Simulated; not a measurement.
## Frequency calculation, with input and output: SF$_{3}$ (charge +1)

SF$_{3}$, charge +1, computed with HF/6-31G*, RHF.

The geometry was optimised with HF/6-31G*. Figures and captions count atoms from 1; the log counts them from 0 in places.

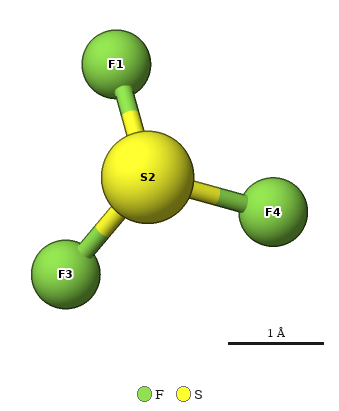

*The structure (ball-and-stick view, seen at a tilt; atoms are numbered from 1 in the order of the input).*

Bond lengths as drawn: F–S 1.50 Å.

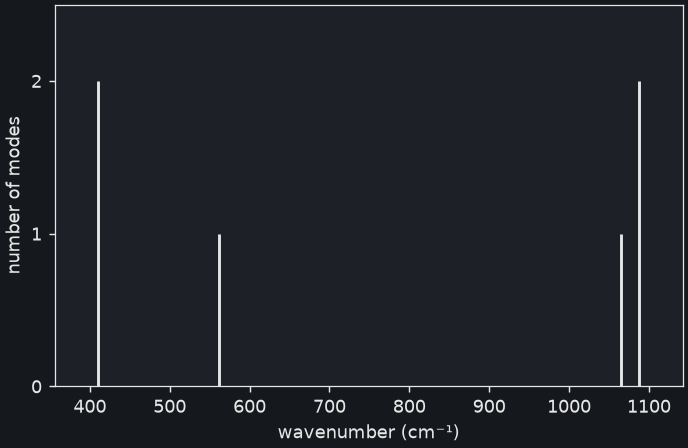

*Harmonic vibrational wavenumbers from the force constants; neighbouring modes closer than 3 cm⁻¹ are counted in one stick.*

6 modes from 410 to 1088 cm⁻¹, none imaginary.

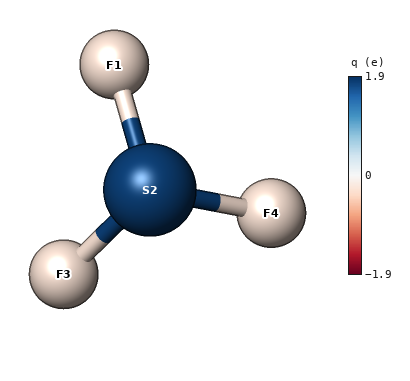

*Mulliken charges, as the colour of each atom (ball-and-stick view, seen on its broad side; atoms are numbered from 1 in the order of the input).*

By element: F −0.26 and S +1.77 e.

The input and output of the run follow.

**Input**
```yaml
crystal:
  periodic: [false, false, false]
  atoms:
    - {symbol: F, position_ang: [0.616228, 0.190222, 1.162427]}
    - {symbol: S, position_ang: [0.438683, -0.059361, -0.305862]}
    - {symbol: F, position_ang: [-0.544871, -1.189539, -0.235098]}
    - {symbol: F, position_ang: [-0.510039, 1.058678, -0.621467]}
basis:
  gaussian: {orbitals: "6-31G*"}
total_charge: 1
hamiltonian: {xc: hf}
phonons: {temperatures: {t_min: 298.15, t_max: 298.15, t_step: 1}}
```

Launch command:
```bash
dft run run.yaml --threads 1 --pin off --max-ram 3480MiB --events-out events.jsonl --progress --plain --runs-dir runs
```

**Output**
```
Functional definition: HF
  name "HF"
  exchange = exact_x
  correlation = 0
592 factors; integrals over basis functions are off by at most 6.6e-5 eV
mean field evaluation 1: about -18917.7343 eV, gradient 5.6e1 eV
mean field evaluation 2: about -18917.8120 eV, gradient 5.6e1 eV
mean field evaluation 4: about -18923.0687 eV, gradient 2.6e0 eV
mean field evaluation 8: about -18923.1111 eV, gradient 4.2e-4 eV
mean field -18923.11109058 eV, -695.4115060334 hartree, gradient 8.3e-6 eV, S^2 0.000000; 0 other end points of the search recorded, 0 dependent functions left out
the calculation of the forces begins
reference -18923.11109058 eV, -695.4115060334 hartree; 21, 21 occupied and 43, 43 virtual orbitals, 592 factors
these checks for a lower state are left out or cut short: stability, starts, cluster_reference, orbital_swaps, neighbouring_geometries, increment
592 factors; integrals over basis functions are off by at most 6.6e-5 eV
mean field evaluation 16: about -18923.1111 eV, gradient 1.9e-4 eV
mean field -18923.11107161 eV, -695.4115053363 hartree, gradient 3.0e-6 eV, S^2 0.000000; 0 other end points of the search recorded, 0 dependent functions left out
the calculation of the forces begins
reference -18923.11107161 eV, -695.4115053363 hartree; 21, 21 occupied and 43, 43 virtual orbitals, 592 factors
these checks for a lower state are left out or cut short: stability, starts, cluster_reference, orbital_swaps, neighbouring_geometries, increment
592 factors; integrals over basis functions are off by at most 6.6e-5 eV
mean field -18923.11107215 eV, -695.4115053561 hartree, gradient 2.8e-6 eV, S^2 0.000000; 0 other end points of the search recorded, 0 dependent functions left out
the calculation of the forces begins
reference -18923.11107215 eV, -695.4115053561 hartree; 21, 21 occupied and 43, 43 virtual orbitals, 592 factors
these checks for a lower state are left out or cut short: stability, starts, cluster_reference, orbital_swaps, neighbouring_geometries, increment
592 factors; integrals over basis functions are off by at most 6.6e-5 eV
mean field -18923.11107081 eV, -695.4115053071 hartree, gradient 1.2e-6 eV, S^2 0.000000; 0 other end points of the search recorded, 0 dependent functions left out
the calculation of the forces begins
reference -18923.11107081 eV, -695.4115053071 hartree; 21, 21 occupied and 43, 43 virtual orbitals, 592 factors
these checks for a lower state are left out or cut short: stability, starts, cluster_reference, orbital_swaps, neighbouring_geometries, increment
592 factors; integrals over basis functions are off by at most 6.6e-5 eV
mean field evaluation 32: about -18923.1110 eV, gradient 1.2e-1 eV
mean field -18923.11107062 eV, -695.4115052999 hartree, gradient 3.1e-6 eV, S^2 0.000000; 0 other end points of the search recorded, 0 dependent functions left out
the calculation of the forces begins
reference -18923.11107062 eV, -695.4115052999 hartree; 21, 21 occupied and 43, 43 virtual orbitals, 592 factors
these checks for a lower state are left out or cut short: stability, starts, cluster_reference, orbital_swaps, neighbouring_geometries, increment
592 factors; integrals over basis functions are off by at most 6.6e-5 eV
mean field -18923.11093845 eV, -695.4115004428 hartree, gradient 1.5e-6 eV, S^2 0.000000; 0 other end points of the search recorded, 0 dependent functions left out
the calculation of the forces begins
reference -18923.11093845 eV, -695.4115004428 hartree; 21, 21 occupied and 43, 43 virtual orbitals, 592 factors
these checks for a lower state are left out or cut short: stability, starts, cluster_reference, orbital_swaps, neighbouring_geometries, increment
592 factors; integrals over basis functions are off by at most 6.6e-5 eV
mean field -18923.11093568 eV, -695.4115003411 hartree, gradient 1.5e-6 eV, S^2 0.000000; 0 other end points of the search recorded, 0 dependent functions left out
the calculation of the forces begins
reference -18923.11093568 eV, -695.4115003411 hartree; 21, 21 occupied and 43, 43 virtual orbitals, 592 factors
these checks for a lower state are left out or cut short: stability, starts, cluster_reference, orbital_swaps, neighbouring_geometries, increment
592 factors; integrals over basis functions are off by at most 6.6e-5 eV
mean field -18923.11090373 eV, -695.4114991668 hartree, gradient 1.9e-6 eV, S^2 0.000000; 0 other end points of the search recorded, 0 dependent functions left out
the calculation of the forces begins
reference -18923.11090373 eV, -695.4114991668 hartree; 21, 21 occupied and 43, 43 virtual orbitals, 592 factors
these checks for a lower state are left out or cut short: stability, starts, cluster_reference, orbital_swaps, neighbouring_geometries, increment
592 factors; integrals over basis functions are off by at most 6.6e-5 eV
mean field -18923.11090248 eV, -695.4114991207 hartree, gradient 1.7e-6 eV, S^2 0.000000; 0 other end points of the search recorded, 0 dependent functions left out
the calculation of the forces begins
reference -18923.11090248 eV, -695.4114991207 hartree; 21, 21 occupied and 43, 43 virtual orbitals, 592 factors
these checks for a lower state are left out or cut short: stability, starts, cluster_reference, orbital_swaps, neighbouring_geometries, increment
592 factors; integrals over basis functions are off by at most 6.6e-5 eV
mean field evaluation 64: about -18923.1107 eV, gradient 2.5e-1 eV
mean field -18923.11090665 eV, -695.4114992743 hartree, gradient 1.8e-6 eV, S^2 0.000000; 0 other end points of the search recorded, 0 dependent functions left out
the calculation of the forces begins
reference -18923.11090665 eV, -695.4114992743 hartree; 21, 21 occupied and 43, 43 virtual orbitals, 592 factors
these checks for a lower state are left out or cut short: stability, starts, cluster_reference, orbital_swaps, neighbouring_geometries, increment
592 factors; integrals over basis functions are off by at most 6.7e-5 eV
mean field -18923.11090380 eV, -695.4114991696 hartree, gradient 1.7e-6 eV, S^2 0.000000; 0 other end points of the search recorded, 0 dependent functions left out
the calculation of the forces begins
reference -18923.11090380 eV, -695.4114991696 hartree; 21, 21 occupied and 43, 43 virtual orbitals, 592 factors
these checks for a lower state are left out or cut short: stability, starts, cluster_reference, orbital_swaps, neighbouring_geometries, increment
592 factors; integrals over basis functions are off by at most 6.7e-5 eV
mean field -18923.11100409 eV, -695.4115028549 hartree, gradient 2.6e-6 eV, S^2 0.000000; 0 other end points of the search recorded, 0 dependent functions left out
the calculation of the forces begins
reference -18923.11100409 eV, -695.4115028549 hartree; 21, 21 occupied and 43, 43 virtual orbitals, 592 factors
these checks for a lower state are left out or cut short: stability, starts, cluster_reference, orbital_swaps, neighbouring_geometries, increment
592 factors; integrals over basis functions are off by at most 6.6e-5 eV
mean field -18923.11100358 eV, -695.4115028362 hartree, gradient 2.6e-6 eV, S^2 0.000000; 0 other end points of the search recorded, 0 dependent functions left out
the calculation of the forces begins
reference -18923.11100358 eV, -695.4115028362 hartree; 21, 21 occupied and 43, 43 virtual orbitals, 592 factors
these checks for a lower state are left out or cut short: stability, starts, cluster_reference, orbital_swaps, neighbouring_geometries, increment
592 factors; integrals over basis functions are off by at most 6.6e-5 eV
mean field -18923.11103749 eV, -695.4115040824 hartree, gradient 2.2e-6 eV, S^2 0.000000; 0 other end points of the search recorded, 0 dependent functions left out
the calculation of the forces begins
reference -18923.11103749 eV, -695.4115040824 hartree; 21, 21 occupied and 43, 43 virtual orbitals, 592 factors
these checks for a lower state are left out or cut short: stability, starts, cluster_reference, orbital_swaps, neighbouring_geometries, increment
592 factors; integrals over basis functions are off by at most 6.6e-5 eV
mean field evaluation 96: about -18923.1110 eV, gradient 1.4e-1 eV
mean field -18923.11103834 eV, -695.4115041138 hartree, gradient 2.2e-6 eV, S^2 0.000000; 0 other end points of the search recorded, 0 dependent functions left out
the calculation of the forces begins
reference -18923.11103834 eV, -695.4115041138 hartree; 21, 21 occupied and 43, 43 virtual orbitals, 592 factors
Total energy: -18923.11109058 eV, -695.4115060334 hartree
Atom 0 at     0.616228     0.190222     1.162427 Å, force    -0.000104     0.000046     0.000249 eV/Å
Atom 1 at     0.438683    -0.059361    -0.305862 Å, force     0.000528    -0.000033    -0.000406 eV/Å
Atom 2 at    -0.544871    -1.189539    -0.235098 Å, force    -0.000234    -0.000108     0.000092 eV/Å
Atom 3 at    -0.510039     1.058678    -0.621467 Å, force    -0.000190     0.000094     0.000065 eV/Å
Dipole moment:     0.384175    -0.051986    -0.267857 e Å
Vibrations: 410.12 410.12 562.06 1064.92 1088.08 1088.10 cm⁻¹, zero-point energy 0.286615 eV
```

**Key numbers**

- outcome: converged
- total energy: −695.411506 hartree
- basis functions: 64
- largest force: 0.001 eV/Å
- zero-point energy: 0.010533 hartree
- wavenumbers, lowest and highest: 410 and 1088 cm⁻¹
- hardware: 1 thread of Arm Neoverse V1, 24 GiB of memory available, shared host
- wall time: 8.1 s
- peak memory: 0.098 GiB
